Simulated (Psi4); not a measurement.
**AlHO₂: property calculation**

AlHO₂, SMILES [O]=[Al][OH], computed with PBE0/def2-TZVPP, RKS, dispersion D4 (Psi4 1.11).

The geometry was optimised with PBE0/def2-TZVP.

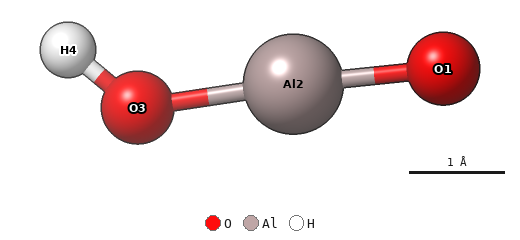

*The structure as given in the input (ball-and-stick view, seen on its broad side; atoms are numbered from 1 in the order of the input). Sticks mark near contacts.*

The input (run.py):
```python
import psi4

psi4.set_memory(3300000000)
psi4.set_num_threads(2)
psi4.set_output_file('output.dat', False)

with open('alho2.xyz') as f:
    atoms = ''.join(f.readlines()[2:])
mol = psi4.geometry('0 1\n' + atoms + 'symmetry c1')

psi4.set_options(dict(scf_type='df', dft_radial_points=99, dft_spherical_points=590))

result, w = psi4.energy("pbe0-d4/def2-TZVPP", return_wfn=True)
psi4.oeprop(w, "DIPOLE", "MULLIKEN_CHARGES", "LOWDIN_CHARGES", "WIBERG_LOWDIN_INDICES", title="PBE0-D4")
print(f'total energy {result:.8f} hartree = {result * 27.211386:.5f} eV')
```

File alho2.xyz:
```
4
AlHO2
O     -1.552877    -1.546014    -0.511540
Al    -0.462526    -0.433553    -0.168014
O      0.649932     0.770878     0.132492
H      1.346447     0.848342     0.779435
```

Machine: 2 threads of AMD EPYC (Zen 3), 192 GiB of memory available, shared host.

Launched with:
```bash
python run.py
```

The program's output:
```
Psi4 1.11 release

   => Loading Basis Set <=

    Name: DEF2-TZVPP
    Role: ORBITAL
    Keyword: BASIS

   => PBE0-D4(BJ,EEQ)ATM: Empirical Dispersion <=

        a1 =       0.400856
        a2 =       5.029288
       alp =      16.000000
        s6 =       1.000000
        s8 =       1.200655
        s9 =       1.000000
        ga =       3.000000
        gc =       2.000000
        wf =       6.000000

         ---------------------------------------------------------
                                   SCF
                              RKS Reference
                        2 Threads,   3147 MiB Core
         ---------------------------------------------------------

  ==> Geometry <==

    Molecular point group: c1
    Full point group: C1

    Geometry (in Angstrom), charge = 0, multiplicity = 1:

       Center              X                  Y                   Z               Mass
    ------------   -----------------  -----------------  -----------------  -----------------
         O           -1.126642382859    -1.158526611060    -0.347973568891    15.994914619570
         AL          -0.036291382859    -0.046065611060    -0.004447568891    26.981538530000
         O            1.076166617141     1.158365388940     0.296058431109    15.994914619570
         H            1.772681617141     1.235829388940     0.943001431109     1.007825032230

  Running in c1 symmetry.

  Rotational constants: A =     37.46853  B =      0.18660  C =      0.18567 [cm^-1]
  Rotational constants: A = 1123278.41632  B =   5594.07696  C =   5566.35739 [MHz]
  Nuclear repulsion =   86.259498943026230

  Charge       = 0
  Multiplicity = 1
  Electrons    = 30
  Nalpha       = 15
  Nbeta        = 15

  ==> Algorithm <==

  SCF Algorithm Type is DF.
  DIIS enabled.
  MOM disabled.
  Fractional occupation disabled.
  Guess Type is SAD.
  Energy threshold   = 1.00e-06
  Density threshold  = 1.00e-06
  Integral threshold = 1.00e-12

  ==> Primary Basis <==

  Basis Set: DEF2-TZVPP
    Blend: DEF2-TZVPP
    Number of shells: 42
    Number of basis functions: 118
    Number of Cartesian functions: 135
    Spherical Harmonics?: true
    Max angular momentum: 3

  ==> DFT Potential <==

   => LibXC <=

    Version 7.1.2

   => Composite Functional: PBE0-D4BJEEQATM <=

    PBE0-d4bjeeqatm Hyb-GGA Exchange-Correlation Functional

    Deriv               =              1
    GGA                 =           TRUE
    Meta                =          FALSE

    Exchange Hybrid     =           TRUE
    MP2 Hybrid          =          FALSE

   => Exchange Functionals <=

    0.7500   Perdew, Burke & Ernzerhof

   => Exact (HF) Exchange <=

    0.2500               HF

   => Correlation Functionals <=

    1.0000   Perdew, Burke & Ernzerhof

   => LibXC Density Thresholds  <==

    XC_HYB_GGA_XC_PBEH:  1.00E-15

   => Molecular Quadrature <=

    Radial Scheme          =       TREUTLER
    Pruning Scheme         =           NONE
    Nuclear Scheme         =       TREUTLER

    Blocking Scheme        =         OCTREE
    BS radius alpha        =              1
    Pruning alpha          =              1
    Radial Points          =             99
    Spherical Points       =            590
    Total Points           =         224744
    Total Blocks           =           1695
    Max Points             =            256
    Max Functions          =            115
    Weights Tolerance      =       1.00E-15

   => Loading Basis Set <=

    Name: (DEF2-TZVPP AUX)
    Role: JKFIT
    Keyword: DF_BASIS_SCF

  ==> Integral Setup <==

  DFHelper Memory: AOs need 0.034 GiB; user supplied 1.746 GiB.
  SCF_SUBTYPE=INCORE selected. In-core MEM_DF algorithm will be used.
  Using in-core AOs.

  ==> MemDFJK: Density-Fitted J/K Matrices <==

    J tasked:                   Yes
    K tasked:                   Yes
    wK tasked:                   No
    Memory [MiB]:              1788
    Algorithm:                 Core
    Schwarz Cutoff:           1E-12
    Mask sparsity (%):       3.9644
    Fitting Condition:        1E-10

   => Auxiliary Basis Set <=

  Basis Set: (DEF2-TZVPP AUX)
    Blend: DEF2-UNIVERSAL-JKFIT
    Number of shells: 94
    Number of basis functions: 300
    Number of Cartesian functions: 361
    Spherical Harmonics?: true
    Max angular momentum: 4

  Cached 100.0% of DFT collocation blocks in 0.559 [GiB].

  Minimum eigenvalue in the overlap matrix is 1.9437095273E-03.
  Reciprocal condition number of the overlap matrix is 3.6019148551E-04.
    Using symmetric orthogonalization.

  ==> Pre-Iterations <==

  SCF Guess: Superposition of Atomic Densities via on-the-fly atomic UHF (no occupation information).

   -------------------------
    Irrep   Nso     Nmo
   -------------------------
     A        118     118
   -------------------------
    Total     118     118
   -------------------------

  ==> Iterations <==

                           Total Energy        Delta E     RMS |[F,P]|

   @DF-RKS iter SAD:  -392.45225047125126   -3.92452e+02   0.00000e+00
   @DF-RKS iter   1:  -392.75370662322405   -3.01456e-01   1.02417e-02 DIIS/ADIIS
   @DF-RKS iter   2:  -388.14114477784824    4.61256e+00   2.17495e-02 DIIS/ADIIS
   @DF-RKS iter   3:  -393.04139947471538   -4.90025e+00   6.70467e-03 DIIS/ADIIS
   @DF-RKS iter   4:  -393.28788431762183   -2.46485e-01   2.43790e-03 DIIS/ADIIS
   @DF-RKS iter   5:  -393.31534529176776   -2.74610e-02   2.64835e-04 DIIS/ADIIS
   @DF-RKS iter   6:  -393.31555092747993   -2.05636e-04   1.24405e-04 DIIS/ADIIS
   @DF-RKS iter   7:  -393.31562207859434   -7.11511e-05   4.80211e-05 DIIS
   @DF-RKS iter   8:  -393.31563293268988   -1.08541e-05   1.95499e-05 DIIS
   @DF-RKS iter   9:  -393.31563512503345   -2.19234e-06   2.72394e-06 DIIS
   @DF-RKS iter  10:  -393.31563516669593   -4.16625e-08   3.44448e-07 DIIS
  Energy and wave function converged.

  ==> Post-Iterations <==

   Electrons on quadrature grid:
      Ntotal   =   29.9999999410 ; deviation = -5.896e-08

    Orbital Energies [Eh]
    ---------------------

    Doubly Occupied:

       1A    -56.165484     2A    -19.242217     3A    -19.138550
       4A     -4.200658     5A     -2.733199     6A     -2.732688
       7A     -2.725054     8A     -1.052391     9A     -0.879063
      10A     -0.576854    11A     -0.412135    12A     -0.393154
      13A     -0.319350    14A     -0.276759    15A     -0.276233

    Virtual:

      16A     -0.084200    17A     -0.000232    18A      0.007659
      19A      0.040182    20A      0.125176    21A      0.162923
      22A      0.163285    23A      0.165825    24A      0.214606
      25A      0.214934    26A      0.283529    27A      0.297969
      28A      0.372981    29A      0.391729    30A      0.479147
      31A      0.496914    32A      0.502599    33A      0.556127
      34A      0.592481    35A      0.596666    36A      0.637924
      37A      0.664295    38A      0.689220    39A      0.697470
      40A      0.698738    41A      0.748774    42A      0.748834
      43A      0.759956    44A      0.766398    45A      0.794616
      46A      0.826567    47A      0.877923    48A      0.951670
      49A      1.025221    50A      1.079998    51A      1.145695
      52A      1.261964    53A      1.399698    54A      1.631460
      55A      1.669336    56A      1.768056    57A      1.784773
      58A      1.812348    59A      1.871649    60A      1.874744
      61A      1.928891    62A      1.963395    63A      2.110422
      64A      2.142335    65A      2.156165    66A      2.519794
      67A      2.696271    68A      2.701762    69A      2.805601
      70A      2.951932    71A      2.979029    72A      3.003370
      73A      3.119407    74A      3.120542    75A      3.181744
      76A      3.206910    77A      3.284693    78A      3.321239
      79A      3.332253    80A      3.338735    81A      3.640999
      82A      3.665165    83A      3.717358    84A      3.903595
      85A      4.005708    86A      4.153382    87A      4.221189
      88A      4.868230    89A      5.123448    90A      5.132043
      91A      5.230709    92A      5.230743    93A      5.245174
      94A      5.249561    95A      5.254310    96A      5.259736
      97A      5.406140    98A      5.409164    99A      5.477413
     100A      6.336950   101A      6.372541   102A      6.428363
     103A      6.450222   104A      6.542286   105A      6.561464
     106A      6.617998   107A      6.706812   108A      6.734559
     109A      6.770048   110A      6.910372   111A      7.197530
     112A      7.408049   113A      8.148368   114A      9.211441
     115A      9.245292   116A     10.230348   117A     43.674312
     118A     43.926609

    Final Occupation by Irrep:
              A
    DOCC [    15 ]
    NA   [    15 ]
    NB   [    15 ]

  @DF-RKS Final Energy:  -393.31563516669593

   => Energetics <=

    Nuclear Repulsion Energy =             86.2594989430262302
    One-Electron Energy =                -717.5176123019973602
    Two-Electron Energy =                 265.2074552162557666
    DFT Exchange-Correlation Energy =     -27.2633394187492115
    Empirical Dispersion Energy =          -0.0016376052313627
    VV10 Nonlocal Energy =                  0.0000000000000000
    Total Energy =                       -393.3156351666959267

Computation Completed

Properties will be evaluated at   0.000000,   0.000000,   0.000000 [a0]

Properties computed using the SCF density matrix

 Multipole Moments:

 ------------------------------------------------------------------------------------
     Multipole            Electronic (a.u.)      Nuclear  (a.u.)        Total (a.u.)
 ------------------------------------------------------------------------------------

 L = 1.  Multiply by 2.5417464519 to convert [e a0] to [Debye]
 Dipole X            :         -0.1549385            1.6952497            1.5403113
 Dipole Y            :         -0.0483706            1.2012737            1.1529031
 Dipole Z            :         -0.1182850            0.8879104            0.7696254
 Magnitude           :                                                    2.0722132

 ------------------------------------------------------------------------------------

	total time  =          8 seconds =       0.13 minutes

Properties will be evaluated at   0.000000,   0.000000,   0.000000 [a0]

Properties computed using the PBE0-D4 density matrix

 Multipole Moments:

 ------------------------------------------------------------------------------------
     Multipole            Electronic (a.u.)      Nuclear  (a.u.)        Total (a.u.)
 ------------------------------------------------------------------------------------

 L = 1.  Multiply by 2.5417464519 to convert [e a0] to [Debye]
 Dipole X            :         -0.1549385            1.6952497            1.5403113
 Dipole Y            :         -0.0483706            1.2012737            1.1529031
 Dipole Z            :         -0.1182850            0.8879104            0.7696254
 Magnitude           :                                                    2.0722132

 ------------------------------------------------------------------------------------
  Mulliken Charges: (a.u.)
   Center  Symbol    Alpha    Beta     Spin     Total
       1     O     4.25984  4.25984  0.00000 -0.51969
       2    AL     6.16275  6.16275  0.00000  0.67451
       3     O     4.18103  4.18103  0.00000 -0.36206
       4     H     0.39638  0.39638  0.00000  0.20724

   Total alpha = 15.00000, Total beta = 15.00000, Total charge = -0.00000

  Lowdin Charges: (a.u.)
   Center  Symbol    Alpha    Beta     Spin     Total
       1     O     4.12882  4.12882  0.00000 -0.25763
       2    AL     6.40523  6.40523  0.00000  0.18954
       3     O     3.90489  3.90489  0.00000  0.19022
       4     H     0.56106  0.56106  0.00000 -0.12212

  Total alpha = 15.00000, Total beta = 15.00000, Total charge = -0.00000

  Wiberg Bond Indices using Orthogonal Lowdin Orbitals:

  Irrep: 1 Size: 4 x 4

                 1                   2                   3                   4

    1     0.00000000000000     2.69076346011618     0.06001624452200     0.01267868996656
    2     2.69076346011618     0.00000000000000     1.66015339986959     0.19641796153991
    3     0.06001624452200     1.66015339986959     0.00000000000000     1.41888400683458
    4     0.01267868996656     0.19641796153991     1.41888400683458     0.00000000000000

  Atomic Valences:

 #  #
 Irrep: 1
      1:    2.763458394604735
      2:    4.547334821525685
      3:    3.139053651226164
      4:    1.627980658341049
```

Standard output:
```
total energy -393.31563517 hartree = -10702.66357 eV
```

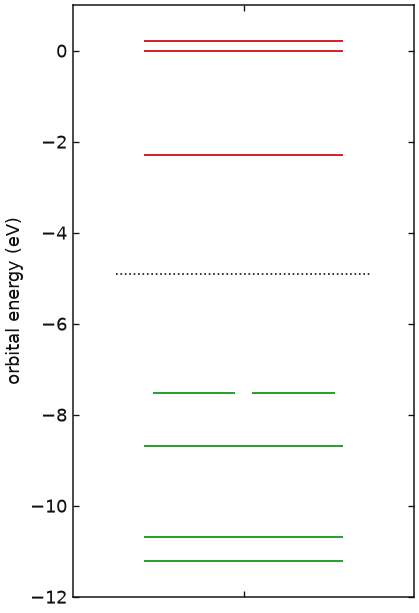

*Orbital energies near the frontier; the dotted line parts filled from empty levels, and levels within 0.02 eV of each other stand side by side.*

Highest filled −7.52 eV, lowest empty −2.29 eV, 5.23 eV apart.

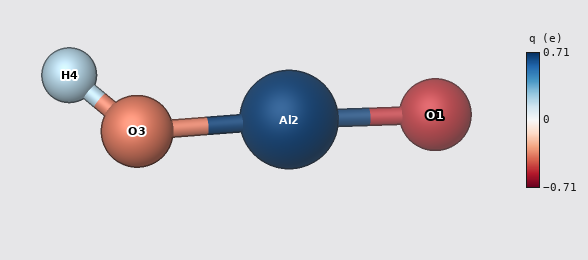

*Mulliken charges, as the colour of each atom (ball-and-stick view, seen at a tilt; atoms are numbered from 1 in the order of the input).*

By element: O −0.52 to −0.36, Al +0.67 and H +0.21 e.

Results in brief:

- outcome: converged
- total energy: −393.315635 hartree
- dispersion energy: −0.001638 hartree
- basis functions: 118
- HOMO: −7.52 eV
- LUMO: −2.29 eV
- dipole moment: 5.27 D
- wall time: 9.3 s (CPU time 23 s)
- peak memory: 0.82 GiB
